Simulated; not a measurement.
# Run report: C$_{4}$H$_{8}$O$_{2}$, frequency calculation

The run: frequency calculation of C$_{4}$H$_{8}$O$_{2}$, SMILES CCCC(=O)O. Method and program: HF/STO-3G, RHF.

The geometry was optimised with HF/STO-3G. Figures and captions count atoms from 1; the log counts them from 0 in places.

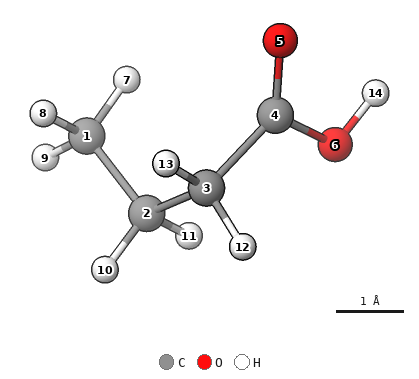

**Figure 1.** The structure as given in the input (ball-and-stick view, seen at a tilt; atoms are numbered from 1 in the order of the input).

## Input file
```yaml
crystal:
  periodic: [false, false, false]
  atoms:
    - {symbol: C, position_ang: [-0.708790, 1.002766, 1.190728]}
    - {symbol: C, position_ang: [-0.610133, 0.821454, -0.336542]}
    - {symbol: C, position_ang: [-0.407645, -0.652981, -0.760426]}
    - {symbol: C, position_ang: [0.938353, -1.226260, -0.273056]}
    - {symbol: O, position_ang: [1.099949, -2.149188, 0.503012]}
    - {symbol: O, position_ang: [2.017439, -0.552514, -0.839087]}
    - {symbol: H, position_ang: [0.202869, 0.675052, 1.681278]}
    - {symbol: H, position_ang: [-1.537067, 0.427442, 1.593590]}
    - {symbol: H, position_ang: [-0.868427, 2.048480, 1.435486]}
    - {symbol: H, position_ang: [-1.523123, 1.187976, -0.802161]}
    - {symbol: H, position_ang: [0.214769, 1.416583, -0.723636]}
    - {symbol: H, position_ang: [-0.430073, -0.722799, -1.846780]}
    - {symbol: H, position_ang: [-1.204058, -1.277200, -0.361830]}
    - {symbol: H, position_ang: [2.815937, -0.998771, -0.460586]}
basis:
  gaussian: {orbitals: STO-3G}
hamiltonian: {xc: hf}
phonons: {temperatures: {t_min: 298.15, t_max: 298.15, t_step: 1}}
```

Launched with:
```bash
dft run in.yaml --threads 1 --pin off --max-ram 3480MiB --events-out events.jsonl --progress --plain --runs-dir runs
```

## Log
```
Functional definition: HF
  name "HF"
  exchange = exact_x
  correlation = 0
588 factors; integrals over basis functions are off by at most 1.5e-5 eV
mean field evaluation 1: about -8211.8655 eV, gradient 3.8e1 eV
mean field evaluation 2: about -8212.1107 eV, gradient 3.8e1 eV
mean field evaluation 4: about -8216.9537 eV, gradient 3.3e0 eV
mean field evaluation 8: about -8217.0301 eV, gradient 2.6e-2 eV
mean field -8217.02597266 eV, -301.9701347949 hartree, gradient 8.4e-5 eV, S^2 0.000000; 0 other end points of the search recorded, 0 dependent functions left out
the calculation of the forces begins
reference -8217.02597266 eV, -301.9701347949 hartree; 24, 24 occupied and 14, 14 virtual orbitals, 588 factors
these checks for a lower state are left out or cut short: stability, starts, cluster_reference, orbital_swaps, neighbouring_geometries, increment
588 factors; integrals over basis functions are off by at most 1.5e-5 eV
mean field evaluation 16: about -8217.0257 eV, gradient 3.8e-4 eV
mean field -8217.02571023 eV, -301.9701251509 hartree, gradient 2.4e-6 eV, S^2 0.000000; 0 other end points of the search recorded, 0 dependent functions left out
[... from here on the field's lines of each further geometry are left out, up to the last ...]
the calculation of the forces begins
reference -8217.02593582 eV, -301.9701334413 hartree; 24, 24 occupied and 14, 14 virtual orbitals, 588 factors
these checks for a lower state are left out or cut short: stability, starts, cluster_reference, orbital_swaps, neighbouring_geometries, increment
588 factors; integrals over basis functions are off by at most 1.5e-5 eV
mean field -8217.02593813 eV, -301.9701335262 hartree, gradient 2.4e-6 eV, S^2 0.000000; 0 other end points of the search recorded, 0 dependent functions left out
the calculation of the forces begins
reference -8217.02593813 eV, -301.9701335262 hartree; 24, 24 occupied and 14, 14 virtual orbitals, 588 factors
Total energy: -8217.02597266 eV, -301.9701347949 hartree
Atom 0 at    -0.708790     1.002766     1.190728 Å, force    -0.000241     0.000434    -0.000212 eV/Å
Atom 1 at    -0.610133     0.821454    -0.336542 Å, force     0.000017    -0.000433     0.000236 eV/Å
Atom 2 at    -0.407645    -0.652981    -0.760426 Å, force    -0.000456    -0.000395     0.000140 eV/Å
Atom 3 at     0.938353    -1.226260    -0.273056 Å, force    -0.000311    -0.000052    -0.000361 eV/Å
Atom 4 at     1.099949    -2.149188     0.503012 Å, force    -0.000212     0.000234     0.000263 eV/Å
Atom 5 at     2.017439    -0.552514    -0.839087 Å, force     0.001230    -0.000408     0.000606 eV/Å
Atom 6 at     0.202869     0.675052     1.681278 Å, force     0.000224    -0.000056    -0.000065 eV/Å
Atom 7 at    -1.537067     0.427442     1.593590 Å, force     0.000086    -0.000094     0.000026 eV/Å
Atom 8 at    -0.868427     2.048480     1.435486 Å, force    -0.000067    -0.000230    -0.000093 eV/Å
Atom 9 at    -1.523123     1.187976    -0.802161 Å, force     0.000179     0.000069     0.000224 eV/Å
Atom 10 at     0.214769     1.416583    -0.723636 Å, force    -0.000015    -0.000219    -0.000034 eV/Å
Atom 11 at    -0.430073    -0.722799    -1.846780 Å, force    -0.000355     0.000139     0.000062 eV/Å
Atom 12 at    -1.204058    -1.277200    -0.361830 Å, force     0.000448     0.000451    -0.000368 eV/Å
Atom 13 at     2.815937    -0.998771    -0.460586 Å, force    -0.000527     0.000562    -0.000423 eV/Å
Dipole moment:    -0.041469     0.157458    -0.099641 e Å
Vibrations: 40.53 104.72 194.84 271.57 416.17 448.48 564.51 587.30 723.75 883.25 984.41 1026.29 1080.40 1227.77 1279.90 1306.36 1432.13 1480.08 1524.16 1606.51 1666.71 1672.75 1746.08 1792.28 1817.81 1835.90 1841.51 2137.56 3570.30 3610.52 3614.23 3725.74 3734.08 3753.50 3753.96 4247.13 cm⁻¹, zero-point energy 3.825108 eV
```

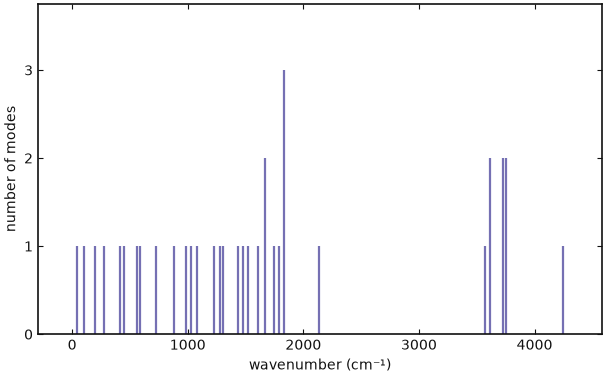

**Figure 2.** Harmonic vibrational wavenumbers from the force constants; neighbouring modes closer than 19 cm⁻¹ are counted in one stick. 36 modes from 41 to 4247 cm⁻¹, none imaginary.

## Results in brief

```tsv
quantity	value
outcome	converged
total energy	−301.970135 hartree
basis functions	38
largest force	0.001 eV/Å
zero-point energy	0.140570 hartree
dipole moment	0.92 D
wavenumbers, lowest and highest	41 and 4247 cm⁻¹
hardware	1 thread of Arm Neoverse V2, 24 GiB of memory available, shared host
wall time	72 s
peak memory	0.088 GiB
```
